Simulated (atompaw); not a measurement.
**A PAW (atompaw) potential for hydrogen, from input to tests**

Aim: build the potential from the settings below, then test how well it stands in for the atom: scattering, ghost states and the plane-wave cutoff that it needs.

Program: atompaw 4.2.0.5. Reference atom: PBE, scalar-relativistic, spherical and spin-unpolarised. All values are calculated.

## (1) The atom and the settings

Typed settings, in words:

```json
{
 "element": "hydrogen (H, Z = 1)",
 "type": "PAW",
 "frozen core": "none",
 "valence charge": "1",
 "reference configuration": "1s1",
 "partial waves": "1s (bound): rc 1.25 bohr; 1s channel at 4.23 Ry: rc 1.25 bohr",
 "local potential": "ultrasoft scheme with l = 1 at 0 Ry, radius 1.00 bohr",
 "core correction": "not asked for",
 "augmentation charge": "besselshape compensation charge, radius 1.00 bohr; PAW radius 1.25 bohr; waves and projectors: custom rrkj vanderbiltortho"
}
```

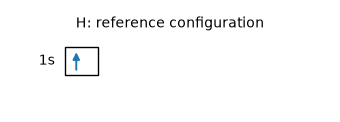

The outer shells as boxes. The arrows follow Hund's rule for the drawing; the calculation itself is spin-unpolarised.

## (2) Generating the potential

Contents of H.input:

```
H 1
GGA-PBE scalarrelativistic loggrid 1500 logderivrange -2 5 176
1 0 0 0 0 0
1 0 1
0 0 0
v
0
1.25 1.00 1.00 1.00
y
4.23
n
custom rrkj vanderbiltortho besselshape
1 0 ultrasoft
1.25
1.25
PWSCFOUT
UPFDX 0.0125d0 UPFXMIN -7.d0 UPFZMESH 1.d0
END
```

Command:

```sh
atompaw < H.input > H.log
```

What the program wrote to the file H (summary file):

```text
 Completed calculations for H (AE)

 Exchange-correlation type: GGA, Perdew-Burke-Ernzerhof

 Radial integration grid is logarithmic 
 r0 =   6.3033849E-03 h =   6.3033849E-03   n =      1500 rmax =   8.0000000E+01

 Scalar relativistic calculation

 AEatom converged in  19 iterations
   nz     =   1.00
   delta  =       3.489477970278E-18

 All Electron Orbital energies:         
  n  l      occupancy      energy
  1  0      1.0000000E+00 -4.7720390E-01

 Total energy
   Total                    :       -0.91786924245381

 ---
 Completed calculations for H (SC)

 Exchange-correlation type: GGA, Perdew-Burke-Ernzerhof

 Radial integration grid is logarithmic 
 r0 =   6.3033849E-03 h =   6.3033849E-03   n =      1500 rmax =   8.0000000E+01

 Scalar relativistic calculation

 SCatom converged in   1 iterations
   nz     =   1.00
   delta  =       3.609819067908E-20

 Valence Electron Orbital energies:         
  n  l      occupancy      energy
   1  0      1.0000000E+00 -4.7720390E-01

 Total energy
   Total                    :       -0.91786924245381
   Valence                  :       -0.91786924245381

 PAW parameters: 
       lmax =            0
         rc =    1.2500015102881010     
        irc =          841
   rc_shape =   0.99495033429180457     
    rc_vloc =   0.99495033429180457     
    rc_core =   0.99495033429180457     
   Vloc: Non norm-conserving form with l= 1;e=   0.0000E+00
   Projector type: RRKJ pseudization + Vanderbilt ortho.
   Bessel compensation charge shape zeroed at   9.9495E-01

 Number of basis functions     2
 No.   n  nodes  l      Energy         Cp coeff         Occ
  1    1    0    0   -0.4772039E+00 -0.1678417E+02  0.1000000E+01
  2  999    1    0    0.4230000E+01 -0.5621177E+00  0.0000000E+00

 Eigenvalues of overlap operator (in the basis of projectors):
    1        2.92052371E-01
    2        2.12665701E+01

 Orbital leakage outside PAW augmentation regions
   orb  is_core?  %out_of_sphere
   1 0    F          58.38

 Summary of PAW energies
   Total valence energy     :     -0.91787236060671
   Smooth energy            :      1.11838030511910
   One center               :     -2.03625266572581
   Smooth kinetic           :      0.78803836300646
   Vloc energy              :     -0.01492012645555
   Smooth exch-corr         :     -0.47634281585588
   One-center xc            :     -0.02638697315123
```

Run time: 0.18 s. Hardware: 1 thread, shared host.

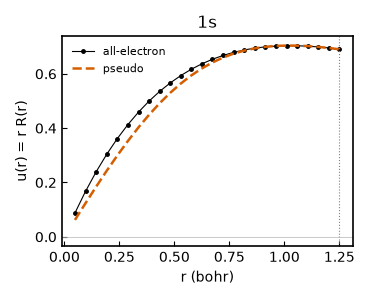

All-electron and pseudo partial waves (1s), with the matching radii dotted. The curves join 26 sampled radii.

## (3) Logarithmic derivatives

Taken from the files of the generation run. The phase is arctan(r·u′/u) with u = r·R, unwrapped, with energies in Ry. A pole is an energy at which the radial function vanishes at the test radius. The pseudo phase is shifted by a multiple of π to meet the all-electron one at the reference energy. Levels narrower than the energy grid can be missing from the poles. The last column is the largest difference on the grid between −1 and +1 Ry.

```tsv
channel	radius (bohr)	reference (Ry)	poles AE	poles PS	window around the reference with phases within 0.05 rad (Ry)	largest difference near zero (rad)
s	1.25	-0.48	2.71	2.71	the whole range	0.000
```

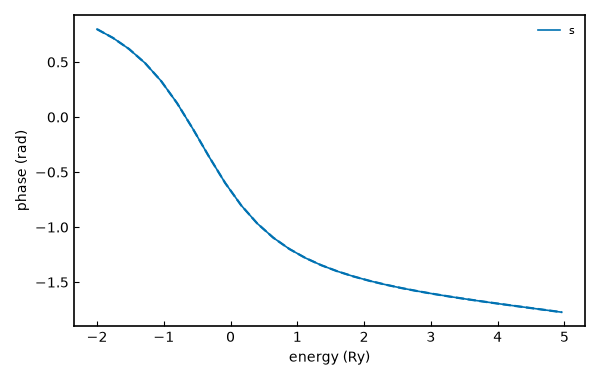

All-electron (solid) and pseudo (dashed) phases against energy.

## (4) Cutoff and ghost test in a Bessel basis

This step uses the generator's waves and projectors in a separate script. Basis: spherical Bessel functions vanishing at 20 bohr, q² up to the cutoff; potential fixed at the reference.

All-electron valence levels (Ry): 1s -0.4772. The lowest levels of each channel (Ry) by cutoff; the last column sums, over occupied levels, occupation times the distance from the level at 400 Ry. A positive value at high cutoff is not a bound level.

```csv
cutoff (Ry),s #1,p #1,d #1,f #1,Σ f·Δε (mRy)
8,-0.4506,0.0293,0.0770,0.1190,26.7
10,-0.4606,0.0293,0.0770,0.1190,16.6
12,-0.4672,0.0293,0.0770,0.1190,10.0
15,-0.4714,0.0293,0.0770,0.1190,5.8
21,-0.4760,0.0293,0.0770,0.1190,1.2
25,-0.4767,0.0293,0.0770,0.1190,0.6
30,-0.4771,0.0293,0.0770,0.1190,0.1
35,-0.4772,0.0293,0.0770,0.1190,0.0
400,-0.4772,0.0293,0.0770,0.1190,0.0
```

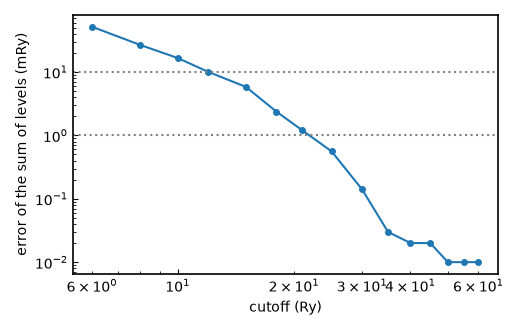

Occupation-weighted error of the valence levels against the cutoff; the dotted lines mark 10 and 1 mRy.

The sum stays within 10 mRy from 15 Ry and within 1 mRy from 25 Ry. The sum leaves out empty levels, which can need more. Ghost test: no level below the all-electron spectrum of its channel (s, p, d, f tested).

## (5) Summary of results

```
                                                quantity            value
               cutoffs for 10 and 1 mRy, occupied levels  15 Ry and 25 Ry
                                            bound ghosts       none found
largest phase difference near zero energy, channels read        0.000 rad
         lowest eigenvalue of the overlap (Bessel basis)        0.816 (s)
        share of valence orbitals outside the PAW sphere          1s 58 %
                                                UPF file          written
```

By its cutoff, 15 Ry for the looser tolerance, it is soft on the atom at that tolerance. The Bessel-basis test finds no level below the valence levels. Near zero energy the phases of the channels with partial waves agree within 0.001 rad. These are tests on the free atom; a crystal test is still owed.
